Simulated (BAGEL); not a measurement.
# A workflow on singlet C3H2N+

Wanted: a single-point energy (singlet C3H2N+, HF/cc-pV(D+d)Z), then energy and forces (doublet C3H2N, CASSCF(3,3)/cc-pV(D+d)Z) of C3H2N. 

Program for the calculation: BAGEL 1.2.2.

7 further runs of the same task are left out: 5 that didn't finish, 2 set aside as unsound or not needed.

**1. Starting point**

C3H2N+: 6 atoms, total charge +1, spin state singlet. SMILES of the parent species: `C#CC=[N]`. One bond was lengthened or shortened from a relaxed shape. That shape belongs to the parent species and isn't relaxed for this state.

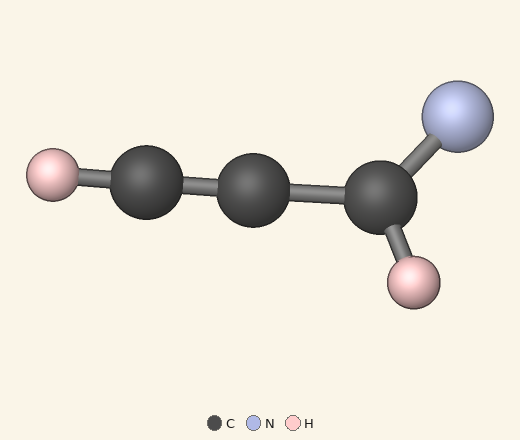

Viewed from a chosen angle; carbon dark grey, nitrogen light blue, hydrogen pink.

**2. A single-point energy at HF/cc-pV(D+d)Z (density fitting with cc-pvdz-jkfit) (run 1)**

The input, calc.json:

```json
{ "bagel" : [

{
  "title" : "molecule",
  "basis" : "cc-pv_d+d_z.json",
  "df_basis" : "cc-pvdz-jkfit",
  "angstrom" : "true",
  "geometry" : [
    { "atom" : "C", "xyz" : [    1.109483,   -0.493025,   -1.056317 ] },
    { "atom" : "C", "xyz" : [    0.291533,   -0.056165,   -0.294877 ] },
    { "atom" : "C", "xyz" : [   -0.672477,    0.444985,    0.625193 ] },
    { "atom" : "N", "xyz" : [   -1.463420,   -0.243910,    1.472710 ] },
    { "atom" : "H", "xyz" : [    1.818393,   -0.886755,   -1.723137 ] },
    { "atom" : "H", "xyz" : [   -0.723937,    1.548055,    0.591133 ] }
  ]
},
{ "title" : "hf", "charge" : 1 },
{ "title" : "print", "file" : "orbitals.molden", "orbitals" : "true" }

]}
```

The basis set cc-pV(D+d)Z is read from a file made from the Basis Set Exchange's data (not shown).

Launch:

```
$ BAGEL_NUM_THREADS=1 BAGEL calc.json > calc.out
```

The log of the run:

```text
* using 1 threads per process

  ===============================================================
  ===============================================================

  *** Geometry ***

  { "atom" : "C", "xyz" : [      2.096619,     -0.931682,     -1.996150 ] },
  { "atom" : "C", "xyz" : [      0.550918,     -0.106136,     -0.557237 ] },
  { "atom" : "C", "xyz" : [     -1.270797,      0.840900,      1.181444 ] },
  { "atom" : "N", "xyz" : [     -2.765463,     -0.460923,      2.783019 ] },
  { "atom" : "H", "xyz" : [      3.436265,     -1.675724,     -3.256257 ] },
  { "atom" : "H", "xyz" : [     -1.368043,      2.925400,      1.117079 ] },

  Number of auxiliary basis functions:      326

  Since a DF basis is specified, we compute 2- and 3-index integrals:
    o Being stored without compression. Storage requirement is 0.011 GB

  Number of basis functions:       66
  Number of electrons      :       27

    * METHOD: MOLECULE                             0.08

  *** RHF ***

  === Nuclear Repulsion ===
    81.3915509635

      * DIIS with orbital gradients will be used.

  === RHF iteration (cc-pv_d+d_z.json) ===
      0       -168.58514580          0.01726318           0.02
      1       -168.68446182          0.01007732           0.02
      2       -168.71282280          0.00387509           0.02
      3       -168.72041542          0.00131814           0.02
      4       -168.72159824          0.00062300           0.02
      5       -168.72197747          0.00021790           0.02
      6       -168.72204383          0.00012625           0.02
      7       -168.72206367          0.00007335           0.02
      8       -168.72207143          0.00002719           0.02
      9       -168.72207223          0.00001391           0.02
     10       -168.72207235          0.00000730           0.02
     11       -168.72207239          0.00000292           0.02
     12       -168.72207240          0.00000108           0.02
     13       -168.72207240          0.00000059           0.02
     14       -168.72207240          0.00000032           0.02
     15       -168.72207240          0.00000018           0.02
     16       -168.72207240          0.00000012           0.02
     17       -168.72207240          0.00000006           0.05
     18       -168.72207240          0.00000003           0.02
     19       -168.72207240          0.00000002           0.02
     20       -168.72207240          0.00000001           0.02
     21       -168.72207240          0.00000001           0.02
    * SCF iteration converged.

    * Permanent dipole moment:
           (   -0.084252,    -0.553002,     0.121396) a.u.

    * METHOD: HF                                   0.53

    * METHOD: PRINT                                0.01

  ===============================================================
```

It took 0.87 s on 1 thread of Arm Neoverse V2, shared host; peak memory 0.14 GiB.

**3. Doublet neutral C3H2N: energy and gradient at CASSCF(3,3)/cc-pV(D+d)Z (density fitting with cc-pvdz-jkfit, 2 states averaged) (run 2)**

The input, calc.json:

```json
{ "bagel" : [

{
  "title" : "molecule",
  "basis" : "cc-pv_d+d_z.json",
  "df_basis" : "cc-pvdz-jkfit",
  "angstrom" : true,
  "geometry" : [
    { "atom" : "C", "xyz" : [       1.109483,      -0.493025,      -1.056317 ] },
    { "atom" : "C", "xyz" : [       0.291533,      -0.056165,      -0.294877 ] },
    { "atom" : "C", "xyz" : [      -0.672477,       0.444985,       0.625193 ] },
    { "atom" : "N", "xyz" : [      -1.463420,      -0.243910,       1.472710 ] },
    { "atom" : "H", "xyz" : [       1.818393,      -0.886755,      -1.723137 ] },
    { "atom" : "H", "xyz" : [      -0.723937,       1.548055,       0.591133 ] }
  ]
},

{ "title" : "hf", "charge" : 1 },

{
  "title" : "force",
  "target" : 0,
  "method" : [
    {
      "title" : "casscf",
      "nstate" : 2,
      "nact" : 3,
      "nclosed" : 12,
      "nspin" : 1,
      "active" : [5, 14, 20],
      "maxiter" : 200,
      "natocc" : true
    }
  ]
}

]}
```

The basis set cc-pV(D+d)Z is read from a file made from the Basis Set Exchange's data (not shown).

Launch:

```
$ BAGEL_NUM_THREADS=1 BAGEL calc.json > calc.out
```

The log of the run:

```text
* using 1 threads per process

  ===============================================================
  ===============================================================

  *** Geometry ***

  { "atom" : "C", "xyz" : [      2.096619,     -0.931682,     -1.996150 ] },
  { "atom" : "C", "xyz" : [      0.550918,     -0.106136,     -0.557237 ] },
  { "atom" : "C", "xyz" : [     -1.270797,      0.840900,      1.181444 ] },
  { "atom" : "N", "xyz" : [     -2.765463,     -0.460923,      2.783019 ] },
  { "atom" : "H", "xyz" : [      3.436265,     -1.675724,     -3.256257 ] },
  { "atom" : "H", "xyz" : [     -1.368043,      2.925400,      1.117079 ] },

  Number of auxiliary basis functions:      326

  Since a DF basis is specified, we compute 2- and 3-index integrals:
    o Being stored without compression. Storage requirement is 0.011 GB

  Number of basis functions:       66
  Number of electrons      :       27

    * METHOD: MOLECULE                             0.07

  *** RHF ***

  === Nuclear Repulsion ===
    81.3915509635

      * DIIS with orbital gradients will be used.

  === RHF iteration (cc-pv_d+d_z.json) ===
      0       -168.58514580          0.01726318           0.02
      1       -168.68446182          0.01007732           0.02
      2       -168.71282280          0.00387509           0.02
      3       -168.72041542          0.00131814           0.02
      4       -168.72159824          0.00062300           0.02
      5       -168.72197747          0.00021790           0.02
      6       -168.72204383          0.00012625           0.02
      7       -168.72206367          0.00007335           0.02
      8       -168.72207143          0.00002719           0.02
      9       -168.72207223          0.00001391           0.02
[... 8 lines of this table left out ...]
     18       -168.72207240          0.00000003           0.02
     19       -168.72207240          0.00000002           0.02
     20       -168.72207240          0.00000001           0.02
     21       -168.72207240          0.00000001           0.02
    * SCF iteration converged.

    * Permanent dipole moment:
           (   -0.084252,    -0.553002,     0.121396) a.u.

    * METHOD: HF                                   0.47

  The gradients will be computed analytically.
  ---------------------------
      CASSCF calculation
  ---------------------------

    ==== Active orbitals : =====
         Orbital 5
         Orbital 14
         Orbital 20
    ============================

    * nstate   :      2
    * nclosed  :     12
    * nact     :      3
    * nvirt    :     51
  === CASSCF iteration (cc-pv_d+d_z.json) ===

    * Using the second-order algorithm

      0  0      -168.98962682     2.11e-02      0.01
      0  1      -168.55125173     0.00e+00      0.01

      1  0      -169.05172860     5.21e-03      0.17
      1  1      -168.56243945     0.00e+00      0.17

      2  0      -169.06975115     2.28e-03      0.17
      2  1      -168.56630413     0.00e+00      0.17

      3  0      -169.07747031     3.87e-03      0.16
[... 84 lines of this table left out ...]
     31  1      -168.89710921     0.00e+00      0.13

     32  0      -169.10798340     5.94e-09      0.13
     32  1      -168.89710921     0.00e+00      0.13

    * Second-order optimization converged. *

     guess   0:   closed 1..                  open .1.
     guess   1:   closed ...                  open 111

  === FCI iteration ===

      0  0      -169.06548513     5.12e-02      0.00
      0  1      -168.79460211     4.91e-02      0.00

      1  0      -169.10777301     3.81e-03      0.00
      1  1      -168.89182650     1.84e-02      0.00

      2  0      -169.10797860     6.27e-04      0.00
      2  1      -168.89693120     3.15e-03      0.00

      3  0 *    -169.10798340     1.40e-15      0.00
      3  1 *    -168.89710921     1.22e-15      0.00

     * ci vector, state   0, <S^2> = 0.7500
       2a.     0.9625754077
       2.a    -0.1989826777
       .a2     0.1684073754
       a2.    -0.0555736508

     * ci vector, state   1, <S^2> = 0.7500
       aba    -0.7111569041
       a2.    -0.4108967001
       baa    -0.3918792080
       aab    -0.3192776961
       a.2     0.2346330644
       2.a    -0.0982284923
       .2a     0.0610420544
    * Permanent dipole moment: Unrelaxed
           (   -0.679212,    -0.425825,     0.707493) a.u.

  === CASSCF Z-vector iteration ===

         0      0.0003693605     0.0020312534      0.04
         1      0.0001155189     0.0014182035      0.04
         2      0.0000670720     0.0011537157      0.04
         3      0.0000425735     0.0008401664      0.03
         4      0.0000274632     0.0007686450      0.04
         5      0.0000315152     0.0007179799      0.04
         6      0.0000324068     0.0003889100      0.04
         7      0.0000183905     0.0001369583      0.04
         8      0.0000077411     0.0000458392      0.04
         9      0.0000037343     0.0000241268      0.03
[... 12 lines of this table left out ...]
        22      0.0000000149     0.0000000478      0.03
        23      0.0000000067     0.0000000286      0.04
        24      0.0000000020     0.0000000113      0.04
        25      0.0000000006     0.0000000029      0.04
    * Permanent dipole moment: Relaxed
           (   -0.693589,    -0.423902,     0.721442) a.u.

  * Nuclear energy gradient

    o Atom   0
        x         -0.0007116827
        y          0.0000016930
        z          0.0014229772
    o Atom   1
        x          0.0045446334
        y          0.0157791915
        z         -0.0065837755
    o Atom   2
        x          0.0716723055
        y          0.0307047031
        z         -0.0743716486
    o Atom   3
        x         -0.0758303179
        y         -0.0618650750
        z          0.0810992656
    o Atom   4
        x         -0.0083771699
        y          0.0031584814
        z          0.0078664881
    o Atom   5
        x          0.0087022316
        y          0.0122210060
        z         -0.0094333067
  * Gradient computed with                              1.62

    * METHOD: FORCE                                6.47

  ===============================================================
```

Run time: 7.5 s. Hardware: 1 thread of Arm Neoverse V2, shared host; peak memory 0.14 GiB.

**4. Results**

| quantity | value |
| --- | --- |
| run 1, HF/cc-pV(D+d)Z: total energy | -168.72207 Eh |
| run 1, HF/cc-pV(D+d)Z: HOMO energy | -17.82 eV |
| run 1, HF/cc-pV(D+d)Z: LUMO energy | -7.16 eV |
| run 1, HF/cc-pV(D+d)Z: HOMO–LUMO gap | 10.67 eV |
| doublet neutral C3H2N: energy of the lowest of 2 roots | -169.10798 Eh |
| doublet neutral C3H2N: dipole moment (lowest root) | 2.76 D |
| doublet neutral C3H2N: largest force on an atom | 6.536 eV/Å |
| doublet neutral C3H2N: lowest excitation energy within this active space | 5.74 eV |

What this shows: The orbitals (doublet neutral C3H2N) are averaged over several states, so each root lies above its own optimum (it can stand above Hartree-Fock), and forces and dipoles share that bias.
